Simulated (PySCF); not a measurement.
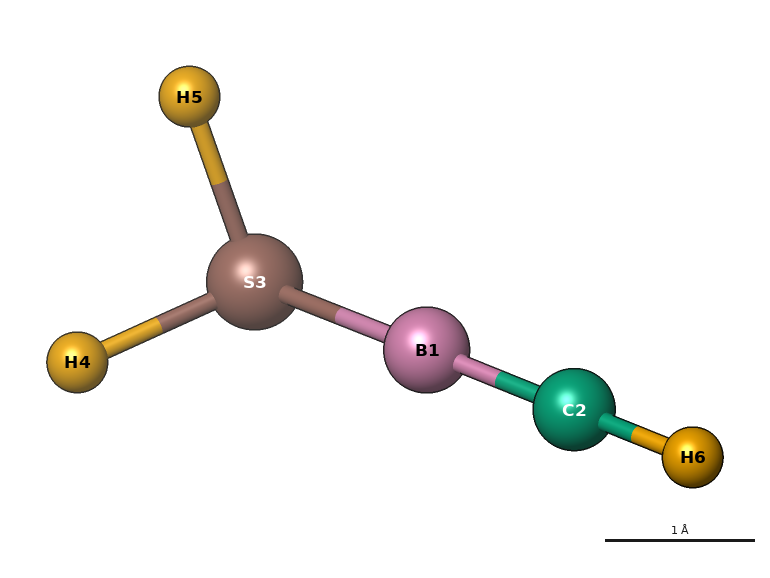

Orthographic view with a scale bar. Computed geometry: PBE0-D4/def2-TZVP optimisation. No frequency run is at hand to confirm it as a minimum.

Write Cartesian coordinates in Å in the frame of the picture: x to the right, y up, z towards the viewer, origin at the mean of the atomic positions.

```xyz
6
CH3BS
B    0.39  -0.16   0.16
C    1.38  -0.56   0.90
S   -0.77   0.30  -1.09
H   -1.97  -0.24  -0.73
H   -1.21   1.55  -0.77
H    2.18  -0.88   1.53
```

The PBE0-D4/def2-TZVP run behind this (6 atoms in its input) took 26 s on 2 threads of virtual AMD Turin. The host was shared, so the time is rough.
